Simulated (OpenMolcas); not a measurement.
**Excited-state calculation, with input and output: CHClO (part 1 of 4)**

CHClO (formyl chloride), SMILES O=CCl, computed with MC-PDFT (trevPBE)/ANO-S-VDZ (OpenMolcas 26.06).

The geometry comes from this level: GFN2-xTB.

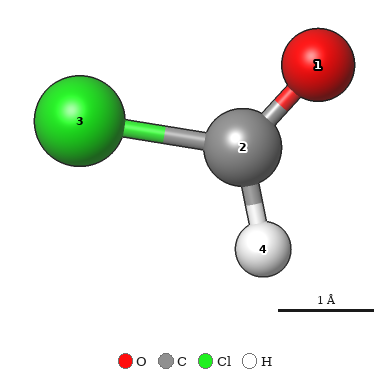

**Figure 1.** The input geometry (ball-and-stick view, seen on its broad side; atoms are numbered from 1 in the order of the input).

Key numbers:

| quantity | value |
| --- | --- |
| outcome | converged |
| total energy | −573.931926 hartree |
| basis functions | 33 |
| hardware | 1 thread of Arm Neoverse V1, 24 GiB of memory available, shared host |
| wall time | 5.1 s |
| peak memory | 0.37 GiB |

The input:
```
* CHClO MC-PDFT
&GATEWAY
Coord
4
bohr
O     -1.74512428     0.46680015     1.64494990
C     -0.30124124     0.14339242    -0.02350819
Cl     2.62581224    -1.28637437     0.38444588
H     -0.57944672     0.67620070    -2.00590649
Basis
ANO-S-VDZ
Group
NoSym
&SEWARD
&RASSCF
FileOrb
$CurrDir/step2.RasOrb
Spin
1
Nactel
6 0 0
Inactive
13
Ras2
5
CIRoot
6 6 1
OrbListing
Few
OrbAppear
Compact
XMSI
&MCPDFT
KSDFT
T:revPBE
MSPDFT
```

Run as:
```bash
export MOLCAS_MEM=1860
pymolcas step9.input > step9.log
```

What the program printed:
```
--- Start Module: gateway ---

                                              &GATEWAY

                       available to each process: 1.9 GB of memory, 1 thread

++    Symmetry information:
      ---------------------

                    Character Table for C1

                             E
                    a        1  x, y, xy, Rz, z, xz, Ry, yz, Rx, I
--

++    Basis set information:
      ----------------------

      Basis set label: O.ANO-S...3S2P.

      Electronic valence basis set:
      ------------------
      Associated Effective Charge   8.000000 au
      Associated Actual Charge      8.000000 au
      Nuclear Model: Point charge

      Shell  nPrim  nBasis  Cartesian Spherical Contaminant
         s      10       3        X
         p       6       2        X

      Basis set label: C.ANO-S...3S2P.

      Electronic valence basis set:
      ------------------
      Associated Effective Charge   6.000000 au
      Associated Actual Charge      6.000000 au
      Nuclear Model: Point charge

      Shell  nPrim  nBasis  Cartesian Spherical Contaminant
         s      10       3        X
         p       6       2        X

      Basis set label: CL.ANO-S...4S3P.

      Electronic valence basis set:
      ------------------
      Associated Effective Charge  17.000000 au
      Associated Actual Charge     17.000000 au
      Nuclear Model: Point charge

      Shell  nPrim  nBasis  Cartesian Spherical Contaminant
         s      13       4        X
         p      10       3        X

      Basis set label: H.ANO-S...2S.

      Electronic valence basis set:
      ------------------
      Associated Effective Charge   1.000000 au
      Associated Actual Charge      1.000000 au
      Nuclear Model: Point charge

      Shell  nPrim  nBasis  Cartesian Spherical Contaminant
         s       7       2        X
--

++    Molecular structure info:
      -------------------------

                    ************************************************
                    **** Cartesian Coordinates / bohr, angstrom ****
                    ************************************************

     Center  Label                x              y              z                     x              y              z
        1      O1              -1.745124       0.466800       1.644950             -0.923480       0.247020       0.870470
        2      C2              -0.301241       0.143392      -0.023508             -0.159410       0.075880      -0.012440
        3      CL3              2.625812      -1.286374       0.384446              1.389520      -0.680720       0.203440
        4      H4              -0.579447       0.676201      -2.005906             -0.306630       0.357830      -1.061480

                    ***************************************
                    *    InterNuclear Distances / bohr    *
                    ***************************************

               1 O1            2 C2            3 CL3           4 H4
    1 O1       0.000000
    2 C2       2.230055        0.000000
    3 CL3      4.875200        3.283032        0.000000
    4 H4       3.838151        2.071518        4.454118        0.000000

                    *******************************************
                    *    InterNuclear Distances / angstrom    *
                    *******************************************

               1 O1            2 C2            3 CL3           4 H4
    1 O1       0.000000
    2 C2       1.180094        0.000000
    3 CL3      2.579845        1.737306        0.000000
    4 H4       2.031062        1.096200        2.357018        0.000000

                    **************************************
                    *    Valence Bond Angles / degree    *
                    **************************************
                          Atom centers                 Phi
                      1 O1       2 C2       4 H4       126.28
--

            Nuclear Potential Energy             89.28672127 au

--- Stop Module: gateway /rc=_RC_ALL_IS_WELL_ ---

--- Start Module: seward ---

                                              &SEWARD

                       available to each process: 1.9 GB of memory, 1 thread

               SEWARD will generate:
                  Multipole Moment integrals up to order  2
                  Kinetic Energy integrals
                  Nuclear Attraction integrals (point charge)
                  One-Electron Hamiltonian integrals
                  Velocity integrals
                  Orbital angular momentum around (  0.9334  -0.5489   0.5854 )
                  Velocity quadrupole around (  0.9334  -0.5489   0.5854 )
                  Two-Electron Repulsion integrals

                   Integrals are discarded if absolute value <: 1.00E-14
                   Integral cutoff threshold is set to       <: 1.00E-16

            Nuclear Potential Energy             89.28672127 au

      Basis set specifications :
      Symmetry species         a
      Basis functions           33

--- Stop Module: seward /rc=_RC_ALL_IS_WELL_ ---

--- Start Module: rasscf ---

                                              &RASSCF

                       available to each process: 1.9 GB of memory, 1 thread

      Header of the ONEINT file:
      --------------------------

      OrdInt status: non-squared

      Cartesian coordinates in angstrom:
      -----------------------------------------------------
      No.  Label        X            Y            Z
      -----------------------------------------------------
       1   O1        -0.92348000   0.24702000   0.87047000
       2   C2        -0.15941000   0.07588000  -0.01244000
       3   CL3        1.38952000  -0.68072000   0.20344000
       4   H4        -0.30663000   0.35783000  -1.06148000
      -----------------------------------------------------
      Nuclear repulsion energy =   89.28672127

++    Wave function specifications:
      -----------------------------

      Number of closed shell electrons          26
      Number of electrons in active shells       6
      Max number of holes in RAS1 space          0
      Max nr of electrons in RAS3 space          0
      Number of inactive orbitals               13
      Number of active orbitals                  5
      Number of secondary orbitals              15
      Spin quantum number                      0.0
      State symmetry                             1
--

++    Orbital specifications:
      -----------------------

      Symmetry species                           1
                                                 a
      Frozen orbitals                            0
      Inactive orbitals                         13
      Active orbitals                            5
      RAS1 orbitals                              0
      RAS2 orbitals                              5
      RAS3 orbitals                              0
      Secondary orbitals                        15
      Deleted orbitals                           0
      Number of basis functions                 33
--

++    CI expansion specifications:
      ----------------------------

      Number of CSFs                            50
      Number of spin combinations               55
      Number of determinants                   100
      Number of root(s) required                 6
      Root chosen for geometry opt.              6
      CI roots used                              1     2     3     4     5     6
      weights                                0.167 0.167 0.167 0.167 0.167 0.167
      highest root included in the CI            6
      max. size of the explicit Hamiltonian     50
--

++    Optimization specifications:
      ----------------------------

      RASSCF algorithm: Conventional
      Maximum number of macro iterations       200
      Maximum number of SX iterations          100
      Threshold for RASSCF energy            1.000E-08
      Threshold for max MO rotation          1.000E-01
      Threshold for max BLB element          1.000E-04
      Level shift parameter                  5.000E-01
      Make Quasi-Newton update
--

      The MO-coefficients are taken from the file:
      step2.RasOrb
      Title: RASSCF average (pseudo-natural) orbitals

      Total molecular charge    0.00

      ************************************************************************************************************************
      *                                            Wave function control section                                             *
      ************************************************************************************************************************

                                         RASSCF iterations: Energy and convergence statistics
                                         ----------------------------------------------------

          iter iter root      energy       change     param      element    value   shift minimum  type update hh:mm:ss
 Nr of preliminary CI iterations:   1
        1   1    3    0  -572.50329170    0.00E+00   5.31E-06   13  22 1 -2.46E-06   0.30   0.00    SX    NO    0:00:00
        2   1    3    0  -572.50329170   -6.34E-11   4.06E-06   18  21 1 -9.30E-07   0.30   0.00    SX    NO    0:00:00
        3   1    2    0  -572.50329170   -1.76E-11   2.72E-06   18  21 1 -6.23E-07   0.30   0.00    SX    NO    0:00:00
        4   1    2    0  -572.50329170   -6.37E-12   1.96E-06   18  21 1 -4.49E-07   0.30   0.00    SX    NO    0:00:00
      Convergence after  4 iterations
        5   1    2    0  -572.50329170   -2.73E-12   1.96E-06   18  21 1 -3.09E-07   0.30   0.00    SX    NO    0:00:00

 =======================================================================

           Do_Rotate.txt is found in scratch directory.
           Following properties are for XMS intermediate states.

 =======================================================================

      ************************************************************************************************************************
                                                      Wave function printout:
                       occupation of active orbitals, and spin coupling of open shells (u,d: Spin up or down)
      ************************************************************************************************************************

      Note: transformation to natural orbitals
      has been made, which may change the order of the CSFs.

      printout of CI-coefficients larger than  0.05 for root  1
      energy=    -572.718089
      conf/sym  11111     Coeff  Weight
             1  22200   0.97939 0.95921
             4  22u0d   0.17965 0.03228
            11  2uudd  -0.05146 0.00265

      printout of CI-coefficients larger than  0.05 for root  2
      energy=    -572.545808
      conf/sym  11111     Coeff  Weight
             2  22ud0   0.98576 0.97173
             5  220ud   0.13961 0.01949
             8  2ud20  -0.08538 0.00729

      printout of CI-coefficients larger than  0.05 for root  3
      energy=    -572.488152
      conf/sym  11111     Coeff  Weight
            15  u22d0   0.97862 0.95771
            18  u2dud  -0.11184 0.01251
            19  u2udd   0.13437 0.01806
            22  u20d2   0.07064 0.00499
            29  ud220   0.07603 0.00578

      printout of CI-coefficients larger than  0.05 for root  4
      energy=    -572.477044
      conf/sym  11111     Coeff  Weight
             4  22u0d   0.38794 0.15050
             6  22002   0.09563 0.00914
             7  2u2d0   0.89235 0.79629
            10  2udud  -0.11755 0.01382
            11  2uudd   0.13133 0.01725
            14  2u0d2   0.05248 0.00275
            23  20220   0.08952 0.00801

      printout of CI-coefficients larger than  0.05 for root  5
      energy=    -572.398143
      conf/sym  11111     Coeff  Weight
            17  u220d   0.99749 0.99499

      printout of CI-coefficients larger than  0.05 for root  6
      energy=    -572.392513
      conf/sym  11111     Coeff  Weight
             9  2u20d  -0.99884 0.99767

      Natural orbitals and occupation numbers for root  1
      sym 1:   1.999330   1.992591   1.991760   0.007707   0.008612

      Natural orbitals and occupation numbers for root  2
      sym 1:   1.998995   1.998110   0.999138   1.001165   0.002592

      Natural orbitals and occupation numbers for root  3
      sym 1:   1.000151   1.998550   1.983231   1.001278   0.016790

      Natural orbitals and occupation numbers for root  4
      sym 1:   1.999270   1.152289   1.807901   0.848584   0.191956

      Natural orbitals and occupation numbers for root  5
      sym 1:   0.998224   1.996271   1.996419   0.004268   1.004818

      Natural orbitals and occupation numbers for root  6
      sym 1:   1.999795   0.999353   1.998284   0.001791   1.000776

      ************************************************************************************************************************
      *                                                    Final results                                                     *
      ************************************************************************************************************************

++    Final optimization conditions:
      ------------------------------

      Average CI energy                            -572.50329170
      RASSCF energy for state  6                   -572.39251324
      Super-CI energy                                -0.00000000
      RASSCF energy change                           -0.00000000
      Max change in MO coefficients               2.387E-06
      Max non-diagonal density matrix element     1.959E-06
      Maximum BLB matrix element                 -3.086E-07
      (orbital pair  18,  21 in symmetry   1)
      Norm of electronic gradient            8.786E-02
--

      Final state energy(ies):
      ------------------------

::    RASSCF root number  1 Total energy:   -572.71808874
::    RASSCF root number  2 Total energy:   -572.54580813
::    RASSCF root number  3 Total energy:   -572.48815237
::    RASSCF root number  4 Total energy:   -572.47704433
::    RASSCF root number  5 Total energy:   -572.39814341
::    RASSCF root number  6 Total energy:   -572.39251324

++    Molecular orbitals:
      -------------------

      Pseudonatural active orbitals and approximate occupation numbers

      MOLECULAR ORBITALS FOR SYMMETRY SPECIES 1: a

      INDEX  ENERGY  OCCUPATION COEFFICIENTS ...
          1 -104.9241    2.0000
                19 CL3    1s     ( 0.9988)
          2  -20.5944    2.0000
                 1 O1     1s     ( 1.0000)
          3  -11.3380    2.0000
                10 C2     1s     ( 0.9998)
          4  -10.6597    2.0000
                20 CL3    2s     ( 0.9987)
          5   -8.1252    2.0000
                23 CL3    2px    ( 0.8897)  26 CL3    2py    (-0.4365)  29 CL3    2pz    ( 0.1335)
          6   -8.1221    2.0000
                23 CL3    2px    (-0.1989)  26 CL3    2py    (-0.1074)  29 CL3    2pz    ( 0.9741)
          7   -8.1220    2.0000
                23 CL3    2px    ( 0.4109)  26 CL3    2py    ( 0.8932)  29 CL3    2pz    ( 0.1824)
          8   -1.4672    2.0000
                 2 O1     2s     ( 0.7052)   4 O1     2px    ( 0.1080)   8 O1     2pz    (-0.1231)  11 C2     2s     ( 0.3068)
                13 C2     2px    (-0.1005)  17 C2     2pz    ( 0.1312)  21 CL3    3s     ( 0.1040)
          9   -1.1987    2.0000
                 2 O1     2s     (-0.1992)  11 C2     2s     ( 0.1467)  13 C2     2px    ( 0.1334)  21 CL3    3s     ( 0.8809)

         10   -0.8443    2.0000
                 2 O1     2s     ( 0.4097)   4 O1     2px    (-0.1102)   8 O1     2pz    ( 0.1625)  11 C2     2s     (-0.6256)
                17 C2     2pz    ( 0.2375)  21 CL3    3s     ( 0.3865)  24 CL3    3px    ( 0.1910)  32 H4     1s     (-0.2551)

         11   -0.7004    2.0000
                 2 O1     2s     ( 0.2164)   4 O1     2px    (-0.3631)   6 O1     2py    ( 0.1816)  13 C2     2px    (-0.2103)
                15 C2     2py    ( 0.1768)  17 C2     2pz    (-0.3920)  21 CL3    3s     ( 0.2416)  24 CL3    3px    ( 0.3769)
                27 CL3    3py    (-0.1651)  32 H4     1s     ( 0.2695)
         12   -0.6688    2.0000
                 2 O1     2s     (-0.4500)   4 O1     2px    ( 0.2599)   8 O1     2pz    (-0.5807)  13 C2     2px    (-0.3179)
                17 C2     2pz    ( 0.2401)  21 CL3    3s     ( 0.1977)  24 CL3    3px    ( 0.2523)  27 CL3    3py    (-0.1317)

         13   -0.6048    2.0000
                 4 O1     2px    ( 0.2928)   6 O1     2py    ( 0.6366)   8 O1     2pz    ( 0.1300)  13 C2     2px    ( 0.1889)
                15 C2     2py    ( 0.4107)  27 CL3    3py    ( 0.1733)
         14   -0.4779    1.6663
                24 CL3    3px    (-0.1519)  27 CL3    3py    (-0.1308)  30 CL3    3pz    ( 0.9825)  32 H4     1s     ( 0.1197)

         15   -0.4812    1.6871
                 4 O1     2px    (-0.1274)   6 O1     2py    (-0.2768)  24 CL3    3px    ( 0.3983)  27 CL3    3py    ( 0.8658)
                30 CL3    3pz    ( 0.1768)
         16   -0.4337    1.7813
                 4 O1     2px    ( 0.5664)   6 O1     2py    (-0.3670)   8 O1     2pz    ( 0.5214)  11 C2     2s     ( 0.1567)
                21 CL3    3s     (-0.1427)  24 CL3    3px    ( 0.5430)  27 CL3    3py    (-0.2589)  32 H4     1s     ( 0.3027)
```
